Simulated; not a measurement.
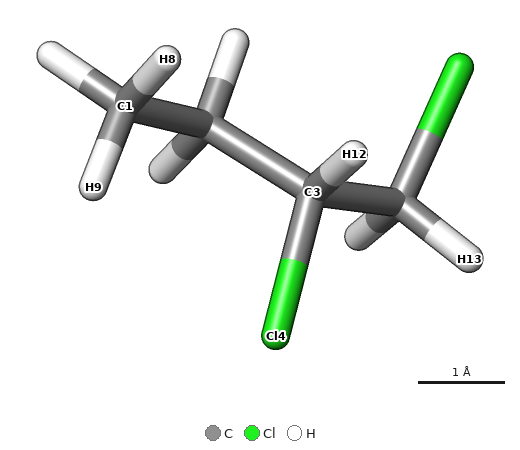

Fig. 1: The input geometry (stick view, seen at a tilt; atoms are numbered from 1 in the order of the input).

**Geometry relaxation, with input and output: C4H8Cl2**

C4H8Cl2, SMILES CCC(Cl)CCl, computed with HF/6-31G*, RHF.

The geometry comes from this level: PBE0-D4/def2-TZVP. Figures and captions count atoms from 1; the log counts them from 0 in places.

### The program's output
```
The last accepted step is kept in runs//last_step.txt (removed where the run ends without a failure and the disk answers)
Functional definition: HF
  name "HF"
  exchange = exact_x
  correlation = 0
1314 factors; integrals over basis functions are off by at most 3.6e-4 eV
mean field evaluation 1: about -29252.5251 eV, gradient 2.8e1 eV
mean field evaluation 2: about -29252.6435 eV, gradient 2.8e1 eV
mean field evaluation 4: about -29254.9550 eV, gradient 3.7e0 eV
mean field evaluation 8: about -29254.9978 eV, gradient 1.5e-4 eV
mean field -29254.99783454 eV, -1075.1013406696 hartree, gradient 1.7e-5 eV, S^2 0.000000; 0 other end points of the search recorded, 0 dependent functions left out
the calculation of the forces begins
reference -29254.99783454 eV, -1075.1013406696 hartree; 33, 33 occupied and 81, 81 virtual orbitals, 1314 factors
relax step   1: F+E_penalty+E_count = -29254.99783454 eV  Δ(F+E_penalty+E_count) = +0.000e0 eV  max|allowed force component| = 7.008e-1 eV/Å  Δτ_max = 0.0000 Å  (34 SCF iters, accepted)
these checks for a lower state are left out or cut short: starts, cluster_reference, orbital_swaps, neighbouring_geometries, increment
1314 factors; integrals over basis functions are off by at most 3.6e-4 eV
mean field evaluation 16: about -29255.0209 eV, gradient 1.1e-3 eV
mean field -29255.02091180 eV, -1075.1021887432 hartree, gradient 2.5e-5 eV, S^2 0.000000; 0 other end points of the search recorded, 0 dependent functions left out
the calculation of the forces begins
reference -29255.02091180 eV, -1075.1021887432 hartree; 33, 33 occupied and 81, 81 virtual orbitals, 1314 factors
relax step   2: F+E_penalty+E_count = -29255.02091180 eV  Δ(F+E_penalty+E_count) = -2.308e-2 eV  max|allowed force component| = 2.945e-1 eV/Å  Δτ_max = 0.0546 Å  (33 SCF iters, accepted)
these checks for a lower state are left out or cut short: starts, cluster_reference, orbital_swaps, neighbouring_geometries, increment
1314 factors; integrals over basis functions are off by at most 3.6e-4 eV
mean field -29255.02390561 eV, -1075.1022987638 hartree, gradient 2.7e-5 eV, S^2 0.000000; 0 other end points of the search recorded, 0 dependent functions left out
the calculation of the forces begins
reference -29255.02390561 eV, -1075.1022987638 hartree; 33, 33 occupied and 81, 81 virtual orbitals, 1314 factors
relax step   3: F+E_penalty+E_count = -29255.02390561 eV  Δ(F+E_penalty+E_count) = -2.994e-3 eV  max|allowed force component| = 6.073e-2 eV/Å  Δτ_max = 0.0201 Å  (33 SCF iters, accepted)
these checks for a lower state are left out or cut short: starts, cluster_reference, orbital_swaps, neighbouring_geometries, increment
1314 factors; integrals over basis functions are off by at most 3.6e-4 eV
mean field -29255.02418698 eV, -1075.1023091038 hartree, gradient 1.6e-5 eV, S^2 0.000000; 0 other end points of the search recorded, 0 dependent functions left out
the calculation of the forces begins
reference -29255.02418698 eV, -1075.1023091038 hartree; 33, 33 occupied and 81, 81 virtual orbitals, 1314 factors
relax step   4: F+E_penalty+E_count = -29255.02418698 eV  Δ(F+E_penalty+E_count) = -2.814e-4 eV  max|allowed force component| = 2.765e-2 eV/Å  Δτ_max = 0.0043 Å  (26 SCF iters, accepted)
these checks for a lower state are left out or cut short: starts, cluster_reference, orbital_swaps, neighbouring_geometries, increment
1314 factors; integrals over basis functions are off by at most 3.6e-4 eV
mean field evaluation 32: about -29254.9032 eV, gradient 3.7e-1 eV
mean field -29255.02424440 eV, -1075.1023112139 hartree, gradient 2.4e-5 eV, S^2 0.000000; 0 other end points of the search recorded, 0 dependent functions left out
the calculation of the forces begins
reference -29255.02424440 eV, -1075.1023112139 hartree; 33, 33 occupied and 81, 81 virtual orbitals, 1314 factors
relax step   5: F+E_penalty+E_count = -29255.02424440 eV  Δ(F+E_penalty+E_count) = -5.742e-5 eV  max|allowed force component| = 1.934e-3 eV/Å  Δτ_max = 0.0036 Å  (26 SCF iters, accepted)
```

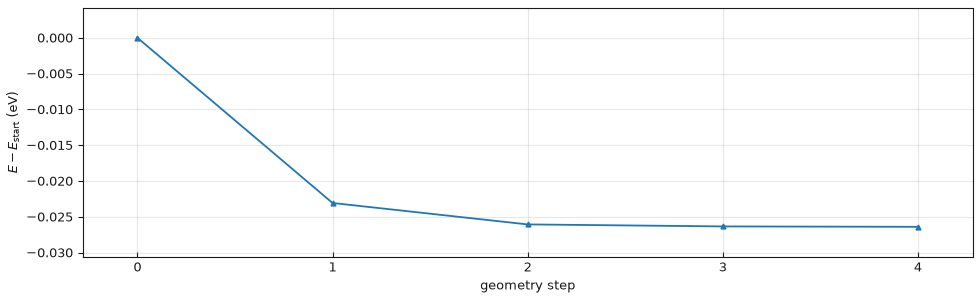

Fig. 2: Progress of the relaxation, step by step (the first geometry is step 0 here and step 1 in the log).

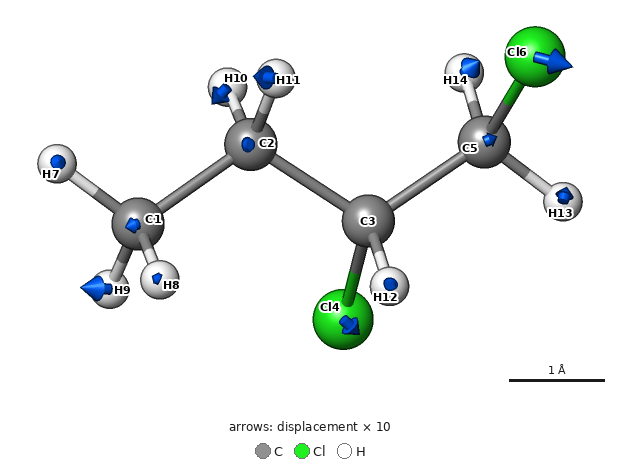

Fig. 3: The starting structure with the displacements as blue arrows, magnified 10 times (ball-and-stick view, seen at a tilt). The two geometries are laid on each other by the best rigid fit. The atom that moves furthest after the best rigid fit is Cl6 (0.044 Å). By element the largest moves are Cl 0.044 Å, H 0.038 Å, C 0.016 Å. Among the contacts that change: C3–Cl4 1.800 → 1.813 Å, C2–C3 1.513 → 1.525 Å, C5–Cl6 1.784 → 1.795 Å, C1–C2 1.517 → 1.527 Å. The energy falls by 0.026 eV in 4 geometry steps. The largest force component goes from 0.7 to 0.0019 eV/Å. (Atoms are counted from 1 in the order of the input.)

```
1314 factors; integrals over basis functions are off by at most 3.6e-4 eV
mean field -29255.02424440 eV, -1075.1023112139 hartree, gradient 2.4e-5 eV, S^2 0.000000; 1 other end points of the search recorded, 0 dependent functions left out
the calculation of the forces begins
reference -29255.02424440 eV, -1075.1023112139 hartree; 33, 33 occupied and 81, 81 virtual orbitals, 1314 factors
Total energy: -29255.02424440 eV, -1075.1023112139 hartree
Atom 0 at    -1.944473     0.107753     0.347405 Å, force    -0.000097     0.001845     0.000072 eV/Å
Atom 1 at    -0.530463     0.572393     0.004518 Å, force    -0.001366    -0.001934    -0.001091 eV/Å
Atom 2 at     0.491343    -0.556656    -0.084920 Å, force     0.000391     0.000686     0.000226 eV/Å
Atom 3 at     0.114353    -1.643039    -1.486407 Å, force    -0.000115     0.000269    -0.000348 eV/Å
Atom 4 at     1.926506    -0.088616    -0.294699 Å, force     0.001193    -0.000844    -0.000090 eV/Å
Atom 5 at     2.553748     0.755521     1.160291 Å, force    -0.000606    -0.000510    -0.000480 eV/Å
Atom 6 at    -2.603536     0.963850     0.443146 Å, force    -0.001161    -0.000270     0.000655 eV/Å
Atom 7 at    -1.960865    -0.428643     1.291545 Å, force     0.000078    -0.000115     0.000168 eV/Å
Atom 8 at    -2.350471    -0.542674    -0.417481 Å, force    -0.000074     0.000120     0.000167 eV/Å
Atom 9 at    -0.530972     1.119083    -0.933445 Å, force    -0.000437    -0.000233    -0.001003 eV/Å
Atom 10 at    -0.184772     1.256965     0.771655 Å, force     0.001367    -0.000480     0.000588 eV/Å
Atom 11 at     0.441084    -1.191563     0.786485 Å, force     0.000161     0.000796    -0.000175 eV/Å
Atom 12 at     2.581741    -0.925327    -0.467151 Å, force     0.000475     0.001363     0.000282 eV/Å
Atom 13 at     1.996798     0.600951    -1.120963 Å, force     0.000193    -0.000694     0.001029 eV/Å
Dipole moment:    -0.137529     0.108409     0.009524 e Å
```

### Trajectory as extended XYZ (Å, eV, eV/Å), 5 frames, from step=1 to step=5
```
14
Properties=species:S:1:pos:R:3:forces:R:3 step=1 energy=-29254.99783
C    -1.9293    0.1075    0.3423   -0.5132  -0.1944   0.0842
C    -0.5228    0.5718    0.0163    0.1923   0.7008  -0.0523
C     0.4854   -0.5520   -0.0829   -0.0163  -0.5065   0.4581
Cl    0.1006   -1.6215   -1.4789   -0.0479  -0.2040  -0.2198
C     1.9115   -0.0908   -0.2953    0.4226  -0.0436  -0.5033
Cl    2.5191    0.7752    1.1412    0.1827   0.1042   0.1813
H    -2.6057    0.9595    0.4298    0.1659  -0.1906  -0.0204
H    -1.9534   -0.4348    1.2914   -0.0089   0.1341  -0.2186
H    -2.3185   -0.5544   -0.4333    0.0530   0.2007   0.2329
H    -0.5105    1.1337   -0.9234   -0.0436  -0.1390   0.2750
H    -0.1639    1.2505    0.7964   -0.2060  -0.1916  -0.2452
H     0.4355   -1.1961    0.7971    0.0287   0.2575  -0.3368
H     2.5726   -0.9389   -0.4576   -0.2171   0.3321   0.0575
H     1.9795    0.5904   -1.1431    0.0079  -0.2598   0.3074
14
Properties=species:S:1:pos:R:3:forces:R:3 step=2 energy=-29255.02091
C    -1.9457    0.1084    0.3449   -0.1704  -0.1280   0.0388
C    -0.5331    0.5687    0.0084    0.0866   0.2831  -0.0732
C     0.4914   -0.5537   -0.0870   -0.0088  -0.1340   0.2945
Cl    0.1215   -1.6397   -1.4827   -0.0347  -0.0491  -0.0885
C     1.9258   -0.0874   -0.2908    0.1501  -0.0346  -0.2801
Cl    2.5698    0.7570    1.1497   -0.0293   0.0464   0.0849
H    -2.6092    0.9633    0.4372    0.0578  -0.0220  -0.0086
H    -1.9683   -0.4279    1.2911    0.0085   0.0286  -0.0518
H    -2.3513   -0.5450   -0.4204    0.0308   0.0400   0.0400
H    -0.5306    1.1262   -0.9262   -0.0080  -0.0574   0.0587
H    -0.1899    1.2529    0.7802   -0.0019  -0.0598  -0.0383
H     0.4428   -1.1895    0.7879   -0.0058   0.0575  -0.0878
H     2.5790   -0.9284   -0.4662   -0.0680   0.0602   0.0259
H     1.9979    0.5950   -1.1262   -0.0070  -0.0308   0.0854
14
Properties=species:S:1:pos:R:3:forces:R:3 step=3 energy=-29255.02391
C    -1.9438    0.1076    0.3465   -0.0374  -0.0050   0.0098
C    -0.5296    0.5710    0.0063   -0.0023   0.0163  -0.0064
C     0.4911   -0.5585   -0.0859    0.0240   0.0607   0.0330
Cl    0.1156   -1.6423   -1.4862   -0.0107  -0.0237  -0.0274
C     1.9262   -0.0881   -0.2943   -0.0151  -0.0409  -0.0508
Cl    2.5510    0.7609    1.1554    0.0172   0.0205   0.0376
H    -2.6022    0.9639    0.4413   -0.0068   0.0152   0.0031
H    -1.9640   -0.4285    1.2905    0.0116  -0.0038   0.0079
H    -2.3518   -0.5421   -0.4177    0.0113  -0.0049  -0.0151
H    -0.5289    1.1237   -0.9282    0.0003  -0.0168  -0.0132
H    -0.1845    1.2530    0.7758    0.0044  -0.0072   0.0099
H     0.4415   -1.1919    0.7865   -0.0006  -0.0132   0.0007
H     2.5815   -0.9246   -0.4650    0.0157  -0.0180   0.0103
H     1.9977    0.5958   -1.1249   -0.0118   0.0209   0.0007
14
Properties=species:S:1:pos:R:3:forces:R:3 step=4 energy=-29255.02419
C    -1.9447    0.1076    0.3469   -0.0071   0.0001   0.0027
C    -0.5304    0.5720    0.0056    0.0040  -0.0007  -0.0011
C     0.4916   -0.5571   -0.0851    0.0090   0.0276   0.0086
Cl    0.1142   -1.6420   -1.4860   -0.0022  -0.0138  -0.0137
C     1.9272   -0.0886   -0.2948   -0.0226  -0.0163  -0.0174
Cl    2.5532    0.7581    1.1579    0.0084   0.0071   0.0127
H    -2.6037    0.9638    0.4421   -0.0007   0.0037   0.0013
H    -1.9627   -0.4287    1.2909    0.0033  -0.0019   0.0037
H    -2.3509   -0.5426   -0.4179    0.0031  -0.0017  -0.0057
H    -0.5302    1.1212   -0.9309    0.0000  -0.0035  -0.0070
H    -0.1851    1.2549    0.7741    0.0023   0.0028   0.0056
H     0.4416   -1.1912    0.7867    0.0002  -0.0086   0.0034
H     2.5823   -0.9256   -0.4664    0.0040  -0.0045   0.0064
H     1.9977    0.5982   -1.1231   -0.0019   0.0098   0.0005
14
Properties=species:S:1:pos:R:3:forces:R:3 step=5 energy=-29255.02424
C    -1.9445    0.1078    0.3474   -0.0001   0.0018   0.0001
C    -0.5305    0.5724    0.0045   -0.0014  -0.0019  -0.0011
C     0.4913   -0.5567   -0.0849    0.0004   0.0007   0.0002
Cl    0.1144   -1.6430   -1.4864   -0.0001   0.0003  -0.0003
C     1.9265   -0.0886   -0.2947    0.0012  -0.0008  -0.0001
Cl    2.5537    0.7555    1.1603   -0.0006  -0.0005  -0.0005
H    -2.6035    0.9638    0.4431   -0.0012  -0.0003   0.0007
H    -1.9609   -0.4286    1.2915    0.0001  -0.0001   0.0002
H    -2.3505   -0.5427   -0.4175   -0.0001   0.0001   0.0002
H    -0.5310    1.1191   -0.9334   -0.0004  -0.0002  -0.0010
H    -0.1848    1.2570    0.7717    0.0014  -0.0005   0.0006
H     0.4411   -1.1916    0.7865    0.0002   0.0008  -0.0002
H     2.5817   -0.9253   -0.4672    0.0005   0.0014   0.0003
H     1.9968    0.6010   -1.1210    0.0002  -0.0007   0.0010
```

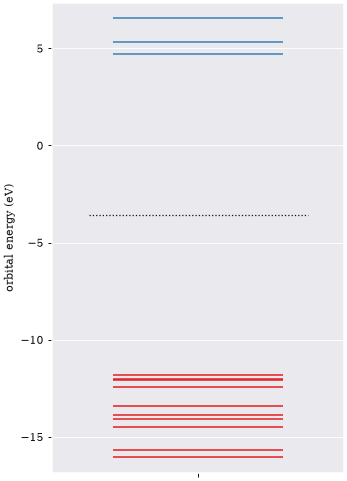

Fig. 4: Orbital energies near the frontier; the dotted line parts filled from empty levels, and levels within 0.02 eV of each other stand side by side. Highest filled −11.83 eV, lowest empty 4.71 eV, 16.54 eV apart.

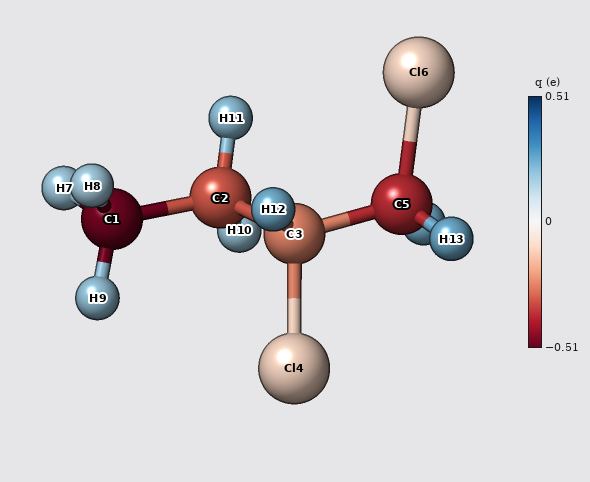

Fig. 5: Mulliken charges, as the colour of each atom (ball-and-stick view, seen at a tilt; atoms are numbered from 1 in the order of the input). By element: C −0.49 to −0.25, Cl −0.10 and H +0.16 to +0.24 e.

The run was set up as follows.

### Input file
```yaml
crystal:
  periodic: [false, false, false]
  atoms:
    - {symbol: C, position_ang: [-1.929300, 0.107450, 0.342320]}
    - {symbol: C, position_ang: [-0.522780, 0.571810, 0.016290]}
    - {symbol: C, position_ang: [0.485400, -0.551970, -0.082940]}
    - {symbol: Cl, position_ang: [0.100560, -1.621490, -1.478900]}
    - {symbol: C, position_ang: [1.911460, -0.090770, -0.295280]}
    - {symbol: Cl, position_ang: [2.519050, 0.775150, 1.141160]}
    - {symbol: H, position_ang: [-2.605720, 0.959520, 0.429820]}
    - {symbol: H, position_ang: [-1.953380, -0.434840, 1.291410]}
    - {symbol: H, position_ang: [-2.318500, -0.554400, -0.433290]}
    - {symbol: H, position_ang: [-0.510490, 1.133660, -0.923430]}
    - {symbol: H, position_ang: [-0.163860, 1.250510, 0.796450]}
    - {symbol: H, position_ang: [0.435480, -1.196100, 0.797050]}
    - {symbol: H, position_ang: [2.572600, -0.938890, -0.457600]}
    - {symbol: H, position_ang: [1.979500, 0.590360, -1.143080]}
basis:
  gaussian:
    orbitals: "6-31G*"
output: {orbitals: {seedname: orbitals}}
relax:
  f_tol: 0.002
hamiltonian:
  xc: hf
```

Launched with:
```bash
dft run in.yaml --threads 4 --pin off --max-ram 12180MiB --events-out events.jsonl --progress --plain --runs-dir runs
```

### Summary

| quantity | value |
| --- | --- |
| outcome | converged |
| total energy | −1075.102311 hartree |
| basis functions | 114 |
| largest force | 0.003 eV/Å |
| SCF solution under orbital rotations | stable |
| HOMO | −11.83 eV |
| LUMO | 4.71 eV |
| dipole moment | 0.84 D |
| hardware | 4 threads of Arm Neoverse V1, 24 GiB of memory available, shared host |
| wall time | 7.8 s (CPU time 28 s) |
| peak memory | 0.28 GiB |
